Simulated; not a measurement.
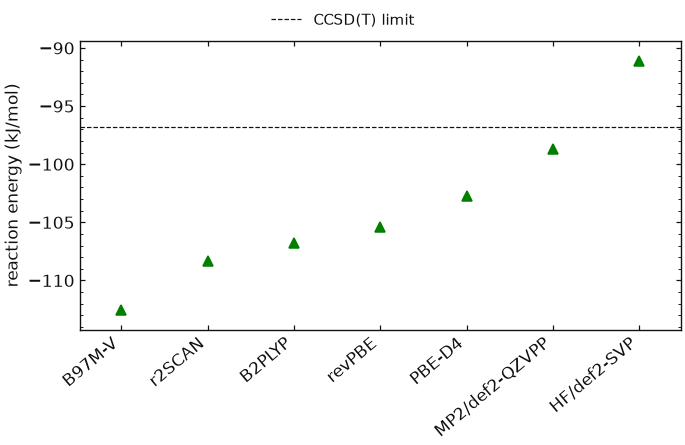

Electronic reaction energy of CH₃ClSn ([CH3][Sn][Cl]) [singlet] + H₂O (O) → SnHOCl ([OH][Sn][Cl]) [singlet] + CH₄ (C) (SMILES in brackets) at several levels (functionals in def2-TZVPP unless a basis is named), isolated molecules at PBE0-D4 triple-zeta geometries, minima by their frequencies, no zero-point or thermal terms. The line is frozen-core CCSD(T) at the basis limit (MP2 extrapolated from triple and quadruple zeta, plus CCSD(T) less MP2 in a smaller set). B2PLYP holds a correlation term that converges slowly with the basis, so part of the distance to the limit is basis error. No dispersion term is added to r2SCAN, B2PLYP and revPBE. The distance of MP2/def2-QZVPP and HF/def2-SVP to the limit includes basis error. Core potentials past Kr.

**Which level comes closest to the line (CCSD(T) limit), and which misses most?**

Closest MP2/def2-QZVPP (−98.7 kJ/mol), against −96.8 kJ/mol; farthest B97M-V (−112.5 kJ/mol).

**Give the values.**

```csv
level,kJ/mol,less CCSD(T) limit
B97M-V,−112.5,−15.7
r2SCAN,−108.4,−11.5
B2PLYP,−106.8,−10.0
revPBE,−105.4,−8.6
PBE-D4,−102.8,−5.9
MP2/def2-QZVPP,−98.7,−1.9
HF/def2-SVP,−91.1,5.7
CCSD(T) limit,−96.8,0.0
```

Caveats: outer-core shells are correlated without core-valence functions, which makes the correlated values less sure; spin-orbit coupling is left out, and with Sn it can shift these values.
